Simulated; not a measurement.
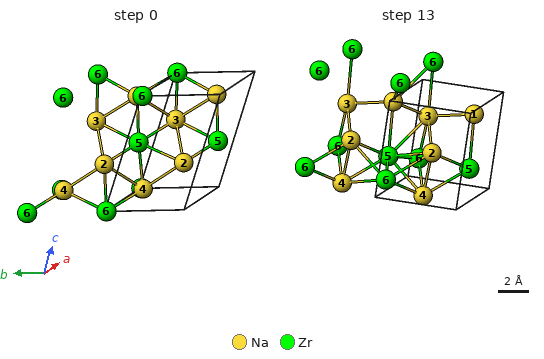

The structure of solid Na₂Zr (built on the fluorite_225 type) (coarse preliminary run) before (left) and after (right) a relaxation, at one scale.

The picture is a ball-and-stick view of the cell of the calculation, reduced to other axes, repeated 1 × 2 × 1 with one cell outlined, seen from a free direction. Lengths and directions refer to the drawn axes.

Level of theory: DFT PBE, scalar-relativistic, plane waves, PAW.

Input file:
```yaml
crystal:
  lattice:
    - [-0.1095252723, 3.769435841, 3.7266371233]
    - [3.7195070279, 3.7097452307, -0.049834662]
    - [-3.7949730677, 7.5447911631, -3.6230313321]
  atoms:
    - { symbol: Na, position: [0.3944468655, 0.3567935985, 0.8748413463] }
    - { symbol: Na, position: [0.8532528136, 0.8661038613, 0.3858318674] }
    - { symbol: Na, position: [0.1492512153, 0.1289105489, 0.618929597] }
    - { symbol: Na, position: [0.6058479153, 0.6452277679, 0.1216649986] }
    - { symbol: Zr, position: [0.5224529435, 0.4970987617, 0.4967486482] }
    - { symbol: Zr, position: [-0.0252517532, 1.0058654618, 1.0019835425] }
basis:
  ecutwfc: 420
kpoints:
  mp_grid: { grid: [6, 6, 6] }
hamiltonian:
  xc: pbe
scf:
  occupations: { method: gaussian, width: 0.1 }
output:
  forces: true
  stress: true
  eigenvalues: true
relax:
  adjacent_minimum: "off"
  f_tol: 0.015
  max_steps: 120
  cell: { stress_tol: 0.15 }
```

Run as
```bash
dft run input.yaml --threads 1 --pin off --max-ram 2560MiB --backend cpu --events-out ev --progress --plain --runs-dir out
```

What changed between the two?

The run was cut off at its time limit before the relaxation converged, so the last structure is only a point on the way. The largest moves relative to the cell, 1.53 Å, are those of Zr5 and Zr6. Zr6 goes roughly along [0 −1 3]. Largest moves by element: Zr 1.53 Å, Na 1.36 Å. Cell: a 5.254 → 4.962 Å (−5.5 %), b 5.302 → 5.478 Å (+3.3 %), c 9.047 → 7.159 Å (−20.9 %), α 105.4° → 88.5°, β 90.8° → 92.0°, γ 118.7° → 116.1°. Volume −16.8 %. Near-neighbour distances that change, for instance: Na1–Zr5 6.091 → 3.249 Å, Na3–Zr6 5.957 → 3.252 Å, Na2–Na4 3.751 → 6.339 Å, Na2–Zr6 6.149 → 3.587 Å. New near contacts form: Na1–Zr5 (6.09 → 3.25 Å), Na3–Zr6 (5.96 → 3.25 Å), Zr5–Zr6 (5.08 → 2.69 Å), Zr5–Zr6 (5.21 → 2.88 Å). Near contacts open: Na1–Zr6 (3.13 → 4.44 Å), Na3–Zr5 (3.31 → 4.45 Å). The space group stays P1 (No. 1). After 13 geometry steps the energy has fallen by 896 meV per atom. Largest force component: 0.44 eV/Å at the start, 0.084 eV/Å at the end. The pressure goes from 0.48 to −0.03 GPa. Cost: 15 min on 1 thread of Arm Neoverse V2 (shared host), peak memory 1 GiB.
